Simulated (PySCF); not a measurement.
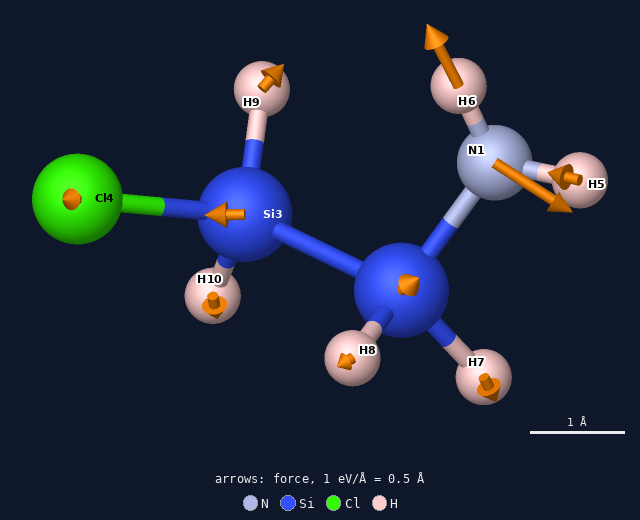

Starting geometry of Si₂NH₆Cl with the computed forces as orange arrows. Style: ball-and-stick. Shown from a free direction.

The start comes from GFN2-xTB. Its atoms were then displaced at random by about 0.01 Å.

Theory: PySCF, PBE0-D3(BJ)/def2-SVP geometry optimisation, gas phase. 

What follows when this structure is relaxed?

Answer. It isn't relaxed: the largest force vector, on the N atom, is 1.99 eV/Å. The final displacements have little in common with the starting forces (cosine between the two patterns −0.08). Over 17 geometry steps the energy falls by 5.94 kcal/mol. The largest move after the best rigid fit is that of the Cl atom, 1.32 Å. Largest moves by element: Cl 1.32 Å, H 0.95 Å, N 0.37 Å, Si 0.25 Å. Some distances before and after: Si–Si 2.293 → 2.343 Å, H–Si 1.459 → 1.496 Å, H–N 0.983 → 1.015 Å, Cl–Si 2.070 → 2.095 Å. Among the angles between lasting bonds that change: Si–Si–Cl 111.7° → 104.2°, N–Si–H 104.5° → 109.9°, Cl–Si–H 102.9° → 107.6°. Among other motions, groups turn about Si–Si by about 60°.

Timing: the PBE0-D3(BJ)/def2-SVP geometry optimisation behind this (10 atoms in its input) needed 56 s (wall time) on one thread of Arm Neoverse V1, with a peak memory of 0.42 GiB. The host was shared, so the time is rough.
